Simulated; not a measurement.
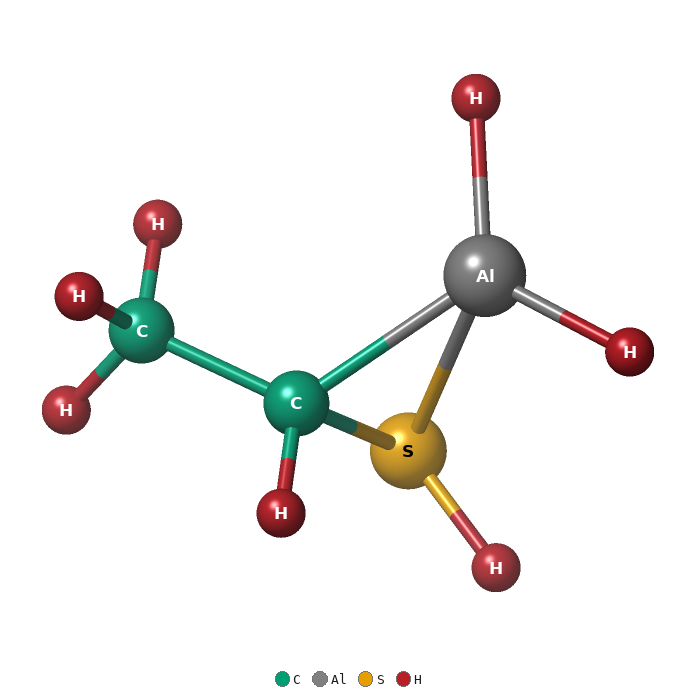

The picture shows the input geometry.

Input:

```yaml
crystal:
  periodic: [false, false, false]
  atoms:
    - {symbol: C, position_ang: [-0.714880, 1.194087, -0.650276]}
    - {symbol: C, position_ang: [-0.490596, -0.109062, 0.083763]}
    - {symbol: Al, position_ang: [1.135613, -0.428638, 1.138947]}
    - {symbol: S, position_ang: [0.423449, -1.291227, -1.056383]}
    - {symbol: H, position_ang: [0.227538, 1.646392, -0.972096]}
    - {symbol: H, position_ang: [-1.193260, 1.904665, 0.029069]}
    - {symbol: H, position_ang: [-1.354759, 1.084175, -1.531732]}
    - {symbol: H, position_ang: [-1.427396, -0.594389, 0.353213]}
    - {symbol: H, position_ang: [1.146777, -1.639276, 2.165147]}
    - {symbol: H, position_ang: [2.315849, 0.616332, 0.966468]}
    - {symbol: H, position_ang: [-0.003036, -2.439958, -0.505418]}
basis:
  gaussian: {orbitals: def2-SVP}
hamiltonian: {xc: {name: revPBE}, dispersion: d3bjatm}
md: {timestep: 1 fs, n_steps: 30, ensemble: nve, temperature: 500, initial_velocities: maxwell_boltzmann, seed: 442}
```

It was started with:

```sh
dft run in.yaml --threads 2 --pin off --events-out ev --progress --plain --max-ram 4352MiB
```

Result (its end):

```
mean field -19608.49936190 eV, -720.5990604315 hartree, gradient 2.2e-5 eV, S^2 0.000000; 1 other end points of the search recorded, 0 dependent functions left out
the calculation of the forces begins
reference -19608.49941120 eV, -720.5990622433 hartree; 24, 24 occupied and 75, 75 virtual orbitals, 1120 factors
md step    30: t =    30.00 fs  T =   105.9 K  F+E_penalty+E_count = -19609.11348232 eV  E_kin = 0.123171 eV  conserved = -19608.99031171 eV  (29 SCF iters, 3 dispersion substeps)
Total energy: -19609.11353162 eV, -720.6216307524 hartree
Atom 0 at    -0.692518     1.191339    -0.653018 Å, force    -1.765665     1.447445     0.587161 eV/Å
Atom 1 at    -0.602533    -0.091916     0.134371 Å, force     1.711744     0.082708    -0.519373 eV/Å
Atom 2 at     1.151007    -0.435060     1.115628 Å, force    -0.150867    -0.809105     0.824401 eV/Å
Atom 3 at     0.433022    -1.292792    -1.058362 Å, force    -0.765726    -1.145808     1.180934 eV/Å
Atom 4 at     0.302310     1.595975    -0.749204 Å, force     0.970018     0.956580     0.325645 eV/Å
Atom 5 at    -1.434719     1.968499    -0.143261 Å, force     1.462011    -1.231209    -0.729746 eV/Å
Atom 6 at    -0.978150     1.139203    -1.723077 Å, force    -0.633591    -0.468712    -0.022026 eV/Å
Atom 7 at    -1.521657    -0.619509     0.290800 Å, force    -1.123009    -0.485851     0.216679 eV/Å
Atom 8 at     1.442133    -1.780009     2.146055 Å, force    -0.395773     0.836740    -0.678752 eV/Å
Atom 9 at     2.260251     0.687087     1.029550 Å, force     0.094177     0.255612    -0.118727 eV/Å
Atom 10 at    -0.007653    -2.363170    -0.229437 Å, force     0.596679     0.561599    -1.066195 eV/Å
Dipole moment:    -0.408194    -0.033866    -0.223741 e Å
```

The calculation finished and met its thresholds.

Run time: the run behind this (11 atoms in its input) took 58 s of wall time on 2 threads of Arm Neoverse V1. The host was shared, and the program was a development build.
